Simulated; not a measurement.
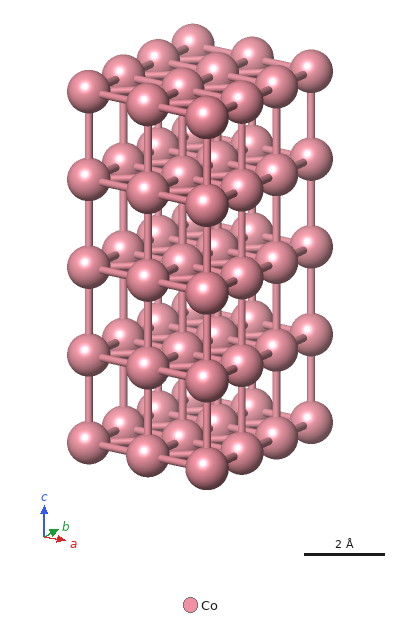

The structure (ball-and-stick view of the cell of the calculation, repeated 2 × 3 × 4, seen slightly off an axis). Near neighbours in the crystal (not all of them lie inside the picture): Co has 8 Co at 2.24 to 2.39 Å.

## Run report: Co, single-point calculation

System: Co (P6/mmm, 1 atom in the cell).
Method: DFT, PBE, plane waves, norm-conserving potentials.

The input
```yaml
crystal:
  lattice:
    - [2.3867169088, 0.0, 0.0]
    - [-1.1933584544, 2.0669574746, 0.0]
    - [0.0, 0.0, 2.241819264]
  atoms:
    - { symbol: Co, position: [0.0, 0.0, 0.0], spin: 2.0 }
kpoints:
  mp_grid: { grid: [18, 18, 17] }
scf:
  occupations: { method: fermi_dirac, width: 0.1 }
  max_iter: 80
hamiltonian:
  xc: pbe
  pseudopotentials: { kind: nc }
output:
  forces: true
  stress: true
  eigenvalues: true
```

Run on 1 thread of Arm Neoverse V1, 24 GiB of memory available, shared host.

Launched with:
```bash
dft run input.yaml --threads 1 --pin off --max-ram 3072MiB --backend cpu --events-out ev --progress --plain --runs-dir out
```

The program's output
```
Error: inconsistent input (magnetization.spin_polarized): false but per-atom `spin:`, `per_species`, `initial_magnetization`, `magnetic_field`, or `spin_locking` is set
```

Outcome

- outcome: refused by the program
- space group (tolerance 0.01 Å): P6/mmm (191)

Diagnosis

The input was spoiled on purpose: a moment without spin polarisation (`magnetization` and `crystal.atoms[0].spin`). The program refused the input: “inconsistent input (magnetization.spin_polarized): false but per-atom `spin:`, `per_species`, `initial_magnetization`, `magnetic_field`, or `spin_locking` is set”

Run time: the run behind this lasted 0.03 s of wall time on one thread of Arm Neoverse V1. The machine was shared, and the program was a development build.
